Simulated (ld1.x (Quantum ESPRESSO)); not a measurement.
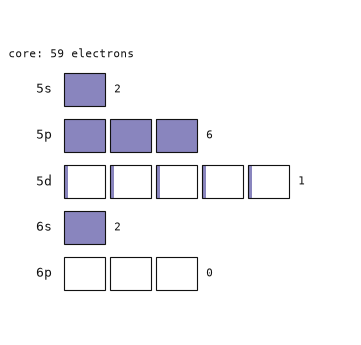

The valence shells of the reference configuration: a box for each of the 2l + 1 orbitals, shaded by the share of the shell that is filled, with the electron count at the right.

Yb: pseudopotential generation (part 1 of 2)

System: ytterbium (Yb, Z = 70), core [Kr] 4d10 4f13, reference valence 5s2 5p6 5d1 6s2 6p0, valence charge 11.
Method: ultrasoft potential, LDA (PZ), fully relativistic, made with ld1.x (Quantum ESPRESSO) 7.5.

## Input
```
 &input
   title='Yb', zed=70., rel=2, dft='PZ', iswitch=3,
   config='[Xe] 4f13 5d1 6s2 6p0', rel_dist='average',
   nld=5, rlderiv=3.75, eminld=-6.0, emaxld=5.0, deld=0.02
 /
 &inputp
   pseudotype=3, tm=.true., lloc=-2, rcloc=2.45,
   nlcc=.false.,
   which_augfun='PSQ', rmatch_augfun_nc=.true.,
   file_pseudopw='Yb.UPF', file_wfcaegen='ae.wfc', file_wfcncgen='nc.wfc', file_beta='beta', file_chi='chi', file_wfcusgen='us.wfc'
 /
6
5S  1  0   2.00   0.00  1.55  2.04  0.0
6S  2  0   2.00   0.00  1.55  2.04  0.0
5P  2  1   6.00   0.00  1.85  2.15  0.0
6P  3  1   0.00   0.00  1.85  2.15  0.0
5D  3  2   1.00   0.00  2.70  3.45  0.0
5D  3  2   0.00   3.90  2.70  3.45  0.0
 &test
   configts(1)='5s2 5p6 5d1 6s2 6p0'
 /
```

## Input of the test run
```
 &input
   title='Yb', zed=70., rel=2, dft='PZ', iswitch=2,
   config='[Xe] 4f13 5d1 6s2 6p0', rel_dist='average'
 /
 &test
   file_pseudo='Yb.UPF', nconf=8,
   configts(1)='5s2 5p6 5d1 6s2 6p0',
   configts(2)='5s2 5p6 5d1 6s1 6p0',
   configts(3)='5s2 5p6 5d1 6s0 6p0',
   configts(4)='5s2 5p6 5d0 6s0 6p0',
   configts(5)='5s2 5p6 5d0 6s2 6p0',
   configts(6)='5s2 5p6 5d1.5 6s1.5 6p0',
   configts(7)='5s1 5p6 5d1 6s2 6p0',
   configts(8)='5s2 5p6 5d1 6s0 6p2'
 /
```

Launched with:
```bash
ld1.x < Yb.in > Yb.out
```

## Log
```
     Program LD1 v.7.5
     --------------------------- All-electron run ----------------------------

     Yb
     dirac relativistic calculation

     atomic number is 70.00
     dft =PZ   lsd =0 sic =0 latt =0  beta=0.20 tr2=1.0E-14
     Exchange-correlation= PZ
                           (   1   1   0   0   0   0   0)
     mesh =1269 r(mesh) =  99.63413 a.u. xmin = -7.00 dx = 0.01250
     1 Ry =  13.60569312 eV, c = 137.03599908

     n l j   nl                  e(Ry)          e(Ha)          e(eV)
     Spin orbit split results
     1 0 0.5 1S 1( 2.00)     -4492.3659     -2246.1829    -61121.7517
     2 0 0.5 2S 1( 2.00)      -761.1952      -380.5976    -10356.5878
     2 1 0.5 2P 1( 2.00)      -726.2582      -363.1291     -9881.2467
     2 1 1.5 2P 1( 4.00)      -649.3874      -324.6937     -8835.3663
     3 0 0.5 3S 1( 2.00)      -171.9920       -85.9960     -2340.0699
     3 1 0.5 3P 1( 2.00)      -156.5532       -78.2766     -2130.0146
     3 1 1.5 3P 1( 4.00)      -140.2443       -70.1221     -1908.1205
     4 0 0.5 4S 1( 2.00)       -34.2444       -17.1222      -465.9182
     4 1 0.5 4P 1( 2.00)       -27.9987       -13.9994      -380.9423
     4 1 1.5 4P 1( 4.00)       -24.2812       -12.1406      -330.3632
     3 2 1.5 3D 1( 4.00)      -113.8936       -56.9468     -1549.6013
     3 2 2.5 3D 1( 6.00)      -110.3280       -55.1640     -1501.0888
     5 0 0.5 5S 1( 2.00)        -4.3615        -2.1808       -59.3416
     5 1 0.5 5P 1( 2.00)        -2.6313        -1.3157       -35.8010
     5 1 1.5 5P 1( 4.00)        -2.1518        -1.0759       -29.2770
     4 2 1.5 4D 1( 4.00)       -13.9916        -6.9958      -190.3655
     4 2 2.5 4D 1( 6.00)       -13.3130        -6.6565      -181.1330
     4 3 2.5 4F 1( 5.57)        -0.7753        -0.3876       -10.5479
     4 3 3.5 4F 1( 7.43)        -0.6728        -0.3364        -9.1534
     5 2 1.5 5D 1( 0.40)        -0.1639        -0.0820        -2.2301
     5 2 2.5 5D 1( 0.60)        -0.1405        -0.0702        -1.9110
     6 0 0.5 6S 1( 2.00)        -0.3471        -0.1736        -4.7229
     6 1 0.5 6P 1( 0.00)        -0.1204        -0.0602        -1.6386
     6 1 1.5 6P 1( 0.00)        -0.0960        -0.0480        -1.3061
     Averaged results
     1 0     1S 1( 2.00)     -4492.3659     -2246.1829    -61121.7517
     2 0     2S 1( 2.00)      -761.1952      -380.5976    -10356.5878
     2 1     2P 1( 6.00)      -675.0110      -337.5055     -9183.9931
     3 0     3S 1( 2.00)      -171.9920       -85.9960     -2340.0699
     3 1     3P 1( 6.00)      -145.6806       -72.8403     -1982.0852
     4 0     4S 1( 2.00)       -34.2444       -17.1222      -465.9182
     4 1     4P 1( 6.00)       -25.5204       -12.7602      -347.2229
     3 2     3D 1(10.00)      -111.7542       -55.8771     -1520.4938
     5 0     5S 1( 2.00)        -4.3615        -2.1808       -59.3416
     5 1     5P 1( 6.00)        -2.3117        -1.1558       -31.4517
     4 2     4D 1(10.00)       -13.5845        -6.7922      -184.8260
     4 3     4F 1(13.00)        -0.7167        -0.3583        -9.7510
     5 2     5D 1( 1.00)        -0.1498        -0.0749        -2.0386
     6 0     6S 1( 2.00)        -0.3471        -0.1736        -4.7229
     6 1     6P 1( 0.00)        -0.1041        -0.0521        -1.4170

     final scf error:  4.5E-15 reached in  28 iterations

     Etot =  -28134.251190 Ry,  -14067.125595 Ha, -382785.987939 eV

     Ekin =   31255.133012 Ry,   15627.566506 Ha,  425247.748275 eV
     Encl =  -69856.460314 Ry,  -34928.230157 Ha, -950445.561694 eV
     Eh   =   11038.113478 Ry,    5519.056739 Ha,  150181.184640 eV
     Exc  =    -571.037366 Ry,    -285.518683 Ha,   -7769.359161 eV

     normalization and overlap integrals

     s(1S/1S) =  1.000000  <r> =   0.0197  <r2> =    0.0005  r(max) =   0.0125
     s(2S/2S) =  1.000000  <r> =   0.0828  <r2> =    0.0082  r(max) =   0.0708
     s(2P/2P) =  1.000000  <r> =   0.0687  <r2> =    0.0059  r(max) =   0.0531
     s(2P/2P) =  1.000000  <r> =   0.0762  <r2> =    0.0071  r(max) =   0.0594
     s(3S/3S) =  1.000000  <r> =   0.2165  <r2> =    0.0537  r(max) =   0.1997
     s(3P/3P) =  1.000000  <r> =   0.2062  <r2> =    0.0495  r(max) =   0.1876
     s(3P/3P) =  1.000000  <r> =   0.2203  <r2> =    0.0563  r(max) =   0.1997
     s(4S/4S) =  1.000000  <r> =   0.4877  <r2> =    0.2689  r(max) =   0.4557
     s(4P/4P) =  1.000000  <r> =   0.4952  <r2> =    0.2795  r(max) =   0.4557
     s(4P/4P) =  1.000000  <r> =   0.5277  <r2> =    0.3171  r(max) =   0.4851
     s(3D/3D) =  1.000000  <r> =   0.1936  <r2> =    0.0441  r(max) =   0.1575
     s(3D/3D) =  1.000000  <r> =   0.1979  <r2> =    0.0459  r(max) =   0.1615
     s(5S/5S) =  1.000000  <r> =   1.1925  <r2> =    1.6029  r(max) =   1.0661
     s(5P/5P) =  1.000000  <r> =   1.3394  <r2> =    2.0444  r(max) =   1.1491
     s(5P/5P) =  1.000000  <r> =   1.4533  <r2> =    2.4107  r(max) =   1.2386
     s(4D/4D) =  1.000000  <r> =   0.5522  <r2> =    0.3543  r(max) =   0.4851
     s(4D/4D) =  1.000000  <r> =   0.5636  <r2> =    0.3690  r(max) =   0.4973
     s(4F/4F) =  1.000000  <r> =   0.7327  <r2> =    0.7129  r(max) =   0.4790
     s(4F/4F) =  1.000000  <r> =   0.7485  <r2> =    0.7495  r(max) =   0.4851
     s(5D/5D) =  1.000000  <r> =   2.7714  <r2> =    9.7349  r(max) =   1.8249
     s(5D/5D) =  1.000000  <r> =   2.9261  <r2> =   10.9009  r(max) =   1.8946
     s(6S/6S) =  1.000000  <r> =   3.6567  <r2> =   15.2576  r(max) =   3.0849
     s(6P/6P) =  1.000000  <r> =   5.0103  <r2> =   29.1012  r(max) =   4.0613
     s(6P/6P) =  1.000000  <r> =   5.4630  <r2> =   34.6013  r(max) =   4.4327

     ------------------------ End of All-electron run ------------------------

     --------------------- Generating US pseudopotential ---------------------

      Generating local potential from pseudized AE potential:
      Matching radius rcloc =   2.4500
      Enforcing V''(0)=0 (lloc=-2)

      Local pseudo, rcloc= 2.463 Estimated cut-off energy=     5.34 Ry

     Fully relativistic calculation: |psi|^2

     Wfc 5S LC norm =  0.99966318 SC norm =  0.00033682 missing  0.00000000

     Wfc 6S LC norm =  0.99996518 SC norm =  0.00003350 missing  0.00000132

     Wfc 5P LC norm =  0.99973409 SC norm =  0.00026591 missing  0.00000000

     Wfc 5P LC norm =  0.99977292 SC norm =  0.00022706 missing  0.00000002

     Wfc 6P LC norm =  0.99998245 SC norm =  0.00001743 missing  0.00000012

     Wfc 6P LC norm =  0.99998514 SC norm =  0.00001266 missing  0.00000219

     Wfc 5D LC norm =  0.99993198 SC norm =  0.00006800 missing  0.00000001

     Wfc 5D LC norm =  0.99993869 SC norm =  0.00005949 missing  0.00000183
      Wfc-us  5S rcutus= 2.017  Estimated cut-off energy=    13.71 Ry
      Wfc-us  6S rcutus= 2.017  Estimated cut-off energy=    27.82 Ry
      Wfc-us  5P rcutus= 2.174  Estimated cut-off energy=    18.12 Ry
      Wfc-us  5P rcutus= 2.174  Estimated cut-off energy=    17.83 Ry
      Wfc-us  6P rcutus= 2.174  Estimated cut-off energy=    33.67 Ry
      Wfc-us  6P rcutus= 2.174  Estimated cut-off energy=    32.36 Ry
      Wfc-us  5D rcutus= 3.409  Estimated cut-off energy=     9.94 Ry
      Wfc-us  5D rcutus= 3.409  Estimated cut-off energy=     9.90 Ry
      Wfc-us  5D rcutus= 3.409  Estimated cut-off energy=    14.89 Ry
      Wfc-us  5D rcutus= 3.409  Estimated cut-off energy=    14.65 Ry

     Q pseudized with Bessel functions
     Expected ecutrho=     147.3794 due to l1=  0   l2=  2

     ------------------- End of pseudopotential generation -------------------

     --------------------------- All-electron run ----------------------------

     Yb
     dirac relativistic calculation

     atomic number is 70.00
     dft =PZ   lsd =0 sic =0 latt =0  beta=0.20 tr2=1.0E-14
     Exchange-correlation= PZ
                           (   1   1   0   0   0   0   0)
     mesh =1269 r(mesh) =  99.63413 a.u. xmin = -7.00 dx = 0.01250
     1 Ry =  13.60569312 eV, c = 137.03599908

     n l j   nl                  e(Ry)          e(Ha)          e(eV)
     Spin orbit split results
     1 0 0.5 1S 1( 2.00)     -4492.3659     -2246.1829    -61121.7517
     2 0 0.5 2S 1( 2.00)      -761.1952      -380.5976    -10356.5878
     2 1 0.5 2P 1( 2.00)      -726.2582      -363.1291     -9881.2467
     2 1 1.5 2P 1( 4.00)      -649.3874      -324.6937     -8835.3663
     3 0 0.5 3S 1( 2.00)      -171.9920       -85.9960     -2340.0699
     3 1 0.5 3P 1( 2.00)      -156.5532       -78.2766     -2130.0146
     3 1 1.5 3P 1( 4.00)      -140.2443       -70.1221     -1908.1205
     4 0 0.5 4S 1( 2.00)       -34.2444       -17.1222      -465.9182
     4 1 0.5 4P 1( 2.00)       -27.9987       -13.9994      -380.9423
     4 1 1.5 4P 1( 4.00)       -24.2812       -12.1406      -330.3632
     3 2 1.5 3D 1( 4.00)      -113.8936       -56.9468     -1549.6013
     3 2 2.5 3D 1( 6.00)      -110.3280       -55.1640     -1501.0888
     5 0 0.5 5S 1( 2.00)        -4.3615        -2.1808       -59.3416
     5 1 0.5 5P 1( 2.00)        -2.6313        -1.3157       -35.8010
     5 1 1.5 5P 1( 4.00)        -2.1518        -1.0759       -29.2770
     4 2 1.5 4D 1( 4.00)       -13.9916        -6.9958      -190.3655
     4 2 2.5 4D 1( 6.00)       -13.3130        -6.6565      -181.1330
     4 3 2.5 4F 1( 5.57)        -0.7753        -0.3876       -10.5479
     4 3 3.5 4F 1( 7.43)        -0.6728        -0.3364        -9.1534
     5 2 1.5 5D 1( 0.40)        -0.1639        -0.0820        -2.2301
     5 2 2.5 5D 1( 0.60)        -0.1405        -0.0702        -1.9110
     6 0 0.5 6S 1( 2.00)        -0.3471        -0.1736        -4.7229
     6 1 0.5 6P 1( 0.00)        -0.1204        -0.0602        -1.6386
     6 1 1.5 6P 1( 0.00)        -0.0960        -0.0480        -1.3061
     Averaged results
     1 0     1S 1( 2.00)     -4492.3659     -2246.1829    -61121.7517
     2 0     2S 1( 2.00)      -761.1952      -380.5976    -10356.5878
     2 1     2P 1( 6.00)      -675.0110      -337.5055     -9183.9931
     3 0     3S 1( 2.00)      -171.9920       -85.9960     -2340.0699
     3 1     3P 1( 6.00)      -145.6806       -72.8403     -1982.0852
     4 0     4S 1( 2.00)       -34.2444       -17.1222      -465.9182
     4 1     4P 1( 6.00)       -25.5204       -12.7602      -347.2229
     3 2     3D 1(10.00)      -111.7542       -55.8771     -1520.4938
     5 0     5S 1( 2.00)        -4.3615        -2.1808       -59.3416
     5 1     5P 1( 6.00)        -2.3117        -1.1558       -31.4517
     4 2     4D 1(10.00)       -13.5845        -6.7922      -184.8260
     4 3     4F 1(13.00)        -0.7167        -0.3583        -9.7510
     5 2     5D 1( 1.00)        -0.1498        -0.0749        -2.0386
     6 0     6S 1( 2.00)        -0.3471        -0.1736        -4.7229
     6 1     6P 1( 0.00)        -0.1041        -0.0521        -1.4170

     final scf error:  4.5E-15 reached in  28 iterations

     Etot =  -28134.251190 Ry,  -14067.125595 Ha, -382785.987939 eV

     Ekin =   31255.133012 Ry,   15627.566506 Ha,  425247.748275 eV
     Encl =  -69856.460314 Ry,  -34928.230157 Ha, -950445.561694 eV
     Eh   =   11038.113478 Ry,    5519.056739 Ha,  150181.184640 eV
     Exc  =    -571.037366 Ry,    -285.518683 Ha,   -7769.359161 eV

     normalization and overlap integrals

     s(1S/1S) =  1.000000  <r> =   0.0197  <r2> =    0.0005  r(max) =   0.0125
     s(2S/2S) =  1.000000  <r> =   0.0828  <r2> =    0.0082  r(max) =   0.0708
     s(2P/2P) =  1.000000  <r> =   0.0687  <r2> =    0.0059  r(max) =   0.0531
     s(2P/2P) =  1.000000  <r> =   0.0762  <r2> =    0.0071  r(max) =   0.0594
     s(3S/3S) =  1.000000  <r> =   0.2165  <r2> =    0.0537  r(max) =   0.1997
     s(3P/3P) =  1.000000  <r> =   0.2062  <r2> =    0.0495  r(max) =   0.1876
     s(3P/3P) =  1.000000  <r> =   0.2203  <r2> =    0.0563  r(max) =   0.1997
     s(4S/4S) =  1.000000  <r> =   0.4877  <r2> =    0.2689  r(max) =   0.4557
     s(4P/4P) =  1.000000  <r> =   0.4952  <r2> =    0.2795  r(max) =   0.4557
     s(4P/4P) =  1.000000  <r> =   0.5277  <r2> =    0.3171  r(max) =   0.4851
     s(3D/3D) =  1.000000  <r> =   0.1936  <r2> =    0.0441  r(max) =   0.1575
     s(3D/3D) =  1.000000  <r> =   0.1979  <r2> =    0.0459  r(max) =   0.1615
     s(5S/5S) =  1.000000  <r> =   1.1925  <r2> =    1.6029  r(max) =   1.0661
     s(5P/5P) =  1.000000  <r> =   1.3394  <r2> =    2.0444  r(max) =   1.1491
     s(5P/5P) =  1.000000  <r> =   1.4533  <r2> =    2.4107  r(max) =   1.2386
     s(4D/4D) =  1.000000  <r> =   0.5522  <r2> =    0.3543  r(max) =   0.4851
     s(4D/4D) =  1.000000  <r> =   0.5636  <r2> =    0.3690  r(max) =   0.4973
     s(4F/4F) =  1.000000  <r> =   0.7327  <r2> =    0.7129  r(max) =   0.4790
     s(4F/4F) =  1.000000  <r> =   0.7485  <r2> =    0.7495  r(max) =   0.4851
     s(5D/5D) =  1.000000  <r> =   2.7714  <r2> =    9.7349  r(max) =   1.8249
     s(5D/5D) =  1.000000  <r> =   2.9261  <r2> =   10.9009  r(max) =   1.8946
     s(6S/6S) =  1.000000  <r> =   3.6567  <r2> =   15.2576  r(max) =   3.0849
     s(6P/6P) =  1.000000  <r> =   5.0103  <r2> =   29.1012  r(max) =   4.0613
     s(6P/6P) =  1.000000  <r> =   5.4630  <r2> =   34.6013  r(max) =   4.4327

     ------------------------ End of All-electron run ------------------------

     Computing logarithmic derivative in   3.74445
     Computing logarithmic derivative in   3.74445
     Computing the partial wave expansion
     R is outside the sphere for l=    0 j= 0.50
     R is outside the sphere for l=    0 j= 0.50
     R is outside the sphere for l=    1 j= 0.50
     R is outside the sphere for l=    1 j= 0.50
     R is outside the sphere for l=    1 j= 1.50
     R is outside the sphere for l=    1 j= 1.50
     R is outside the sphere for l=    2 j= 1.50
     R is outside the sphere for l=    2 j= 1.50
     R is outside the sphere for l=    2 j= 2.50
     R is outside the sphere for l=    2 j= 2.50

     ---------------------- Testing the pseudopotential ----------------------

     Yb
     dirac relativistic calculation

     atomic number is 70.00   valence charge is 11.00
     dft =PZ   lsd =0 sic =0 latt =0  beta=0.20 tr2=1.0E-14
     mesh =1269 r(mesh) =  99.63413 xmin = -7.00 dx = 0.01250

     n l  j  nl             e AE (Ry)       e PS (Ry)    De AE-PS (Ry)
     1 0 0.5 5S   1( 2.00)       -4.36153       -4.36153        0.00000
     2 1 0.5 5P   1( 2.00)       -2.63133       -2.63133        0.00000
     2 1 1.5 5P   1( 4.00)       -2.15182       -2.15182        0.00000
     3 2 1.5 5D   1( 0.40)       -0.16391       -0.16391        0.00000
     3 2 2.5 5D   1( 0.60)       -0.14045       -0.14046        0.00000
     2 0 0.5 6S   1( 2.00)       -0.34713       -0.34713        0.00000
     3 1 0.5 6P   1( 0.00)       -0.12044       -0.12043       -0.00000
     3 1 1.5 6P   1( 0.00)       -0.09600       -0.09600        0.00000

     eps = 3.4E-17  iter =  4

     Etot =  -28134.251190 Ry,  -14067.125595 Ha, -382785.987939 eV
     Etotps =   -82.526081 Ry,     -41.263041 Ha,   -1122.824539 eV

     Ekin =      24.630025 Ry,      12.315013 Ha,     335.108568 eV
     Encl =    -136.833739 Ry,     -68.416870 Ha,   -1861.717867 eV
     Ehrt =      62.141140 Ry,      31.070570 Ha,     845.473284 eV
     Ecxc =      -9.872165 Ry,      -4.936083 Ha,    -134.317652 eV
     Epseu=     -22.591342 Ry,     -11.295671 Ha,    -307.370872 eV

     ---------------------- End of pseudopotential test ----------------------
```

## Output of the test run (extracts)
```
     ---------------------- Testing the pseudopotential ----------------------

     Yb
     dirac relativistic calculation

     atomic number is 70.00   valence charge is 11.00
     dft =PZ   lsd =0 sic =0 latt =0  beta=0.20 tr2=1.0E-14
     mesh =1269 r(mesh) =  99.63413 xmin = -7.00 dx = 0.01250

     n l  j  nl             e AE (Ry)       e PS (Ry)    De AE-PS (Ry)
     1 0 0.5 5S   1( 2.00)       -4.36153       -4.36153        0.00000
     2 1 0.5 5P   1( 2.00)       -2.63133       -2.63133        0.00000
     2 1 1.5 5P   1( 4.00)       -2.15182       -2.15182        0.00000
     3 2 1.5 5D   1( 0.40)       -0.16391       -0.16391        0.00000
     3 2 2.5 5D   1( 0.60)       -0.14045       -0.14046        0.00000
     2 0 0.5 6S   1( 2.00)       -0.34713       -0.34713        0.00000
     3 1 0.5 6P   1( 0.00)       -0.12044       -0.12043       -0.00000
     3 1 1.5 6P   1( 0.00)       -0.09600       -0.09600        0.00000

     eps = 3.5E-17  iter =  4

     Etot =  -28134.251190 Ry,  -14067.125595 Ha, -382785.987940 eV
     Etotps =   -82.526081 Ry,     -41.263041 Ha,   -1122.824539 eV

     Ekin =      24.630025 Ry,      12.315013 Ha,     335.108568 eV
     Encl =    -136.833739 Ry,     -68.416870 Ha,   -1861.717867 eV
     Ehrt =      62.141140 Ry,      31.070570 Ha,     845.473284 eV
     Ecxc =      -9.872165 Ry,      -4.936083 Ha,    -134.317652 eV
     Epseu=     -22.591342 Ry,     -11.295671 Ha,    -307.370872 eV

     ---------------------- End of pseudopotential test ----------------------

     ---------------------- Testing the pseudopotential ----------------------

     Yb
     dirac relativistic calculation

     atomic number is 70.00   valence charge is 11.00
     dft =PZ   lsd =0 sic =0 latt =0  beta=0.20 tr2=1.0E-14
     mesh =1269 r(mesh) =  99.63413 xmin = -7.00 dx = 0.01250

     n l  j  nl             e AE (Ry)       e PS (Ry)    De AE-PS (Ry)
     1 0 0.5 5S   1( 2.00)       -4.85933       -4.86350        0.00416
     2 1 0.5 5P   1( 2.00)       -3.12870       -3.13269        0.00400
     2 1 1.5 5P   1( 4.00)       -2.64849       -2.65254        0.00405
     3 2 1.5 5D   1( 0.40)       -0.62241       -0.62361        0.00121
     3 2 2.5 5D   1( 0.60)       -0.59394       -0.59503        0.00109
     2 0 0.5 6S   1( 1.00)       -0.76075       -0.76095        0.00020
     3 1 0.5 6P   1( 0.00)       -0.48009       -0.48000       -0.00009
     3 1 1.5 6P   1( 0.00)       -0.43889       -0.44646        0.00757  !

     eps = 3.2E-15  iter = 12

     Etot =  -28133.702027 Ry,  -14066.851014 Ha, -382778.516199 eV
     Etotps =   -81.976824 Ry,     -40.988412 Ha,   -1115.351507 eV
     dEtot_ae =       0.549163 Ry
     dEtot_ps =       0.549258 Ry,   Delta E=      -0.000095 Ry

     Ekin =      23.572852 Ry,      11.786426 Ha,     320.724986 eV
     Encl =    -131.295462 Ry,     -65.647731 Ha,   -1786.365758 eV
     Ehrt =      56.960810 Ry,      28.480405 Ha,     774.991307 eV
     Ecxc =      -9.545084 Ry,      -4.772542 Ha,    -129.867490 eV
     Epseu=     -21.669940 Ry,     -10.834970 Ha,    -294.834553 eV

     ---------------------- End of pseudopotential test ----------------------

     ---------------------- Testing the pseudopotential ----------------------

     Yb
     dirac relativistic calculation

     atomic number is 70.00   valence charge is 11.00
     dft =PZ   lsd =0 sic =0 latt =0  beta=0.20 tr2=1.0E-14
     mesh =1269 r(mesh) =  99.63413 xmin = -7.00 dx = 0.01250

     n l  j  nl             e AE (Ry)       e PS (Ry)    De AE-PS (Ry)
     1 0 0.5 5S   1( 2.00)       -5.44389       -5.45482        0.01093  !
     2 1 0.5 5P   1( 2.00)       -3.71119       -3.72141        0.01022  !
     2 1 1.5 5P   1( 4.00)       -3.22869       -3.23883        0.01014  !
     3 2 1.5 5D   1( 0.40)       -1.14933       -1.15120        0.00187
     3 2 2.5 5D   1( 0.60)       -1.11556       -1.11722        0.00166
     2 0 0.5 6S   1( 0.00)       -1.20945       -1.20913       -0.00032
     3 1 0.5 6P   1( 0.00)       -0.87342       -0.87245       -0.00097
     3 1 1.5 6P   1( 0.00)       -0.81453       -0.85182        0.03729  !

     eps = 8.6E-16  iter = 21

     Etot =  -28132.717463 Ry,  -14066.358731 Ha, -382765.120514 eV
     Etotps =   -80.992128 Ry,     -40.496064 Ha,   -1101.954039 eV
     dEtot_ae =       1.533727 Ry
     dEtot_ps =       1.533953 Ry,   Delta E=      -0.000226 Ry

     Ekin =      21.792353 Ry,      10.896176 Ha,     296.500063 eV
     Encl =    -124.760146 Ry,     -62.380073 Ha,   -1697.448261 eV
     Ehrt =      51.401210 Ry,      25.700605 Ha,     699.349095 eV
     Ecxc =      -9.191857 Ry,      -4.595928 Ha,    -125.061581 eV
     Epseu=     -20.233688 Ry,     -10.116844 Ha,    -275.293356 eV

     ---------------------- End of pseudopotential test ----------------------
```

(Continued in part 2.) Outcome of the run: generated.

Time and hardware: the calculation behind this took 2.8 s on one thread (processor not recorded).
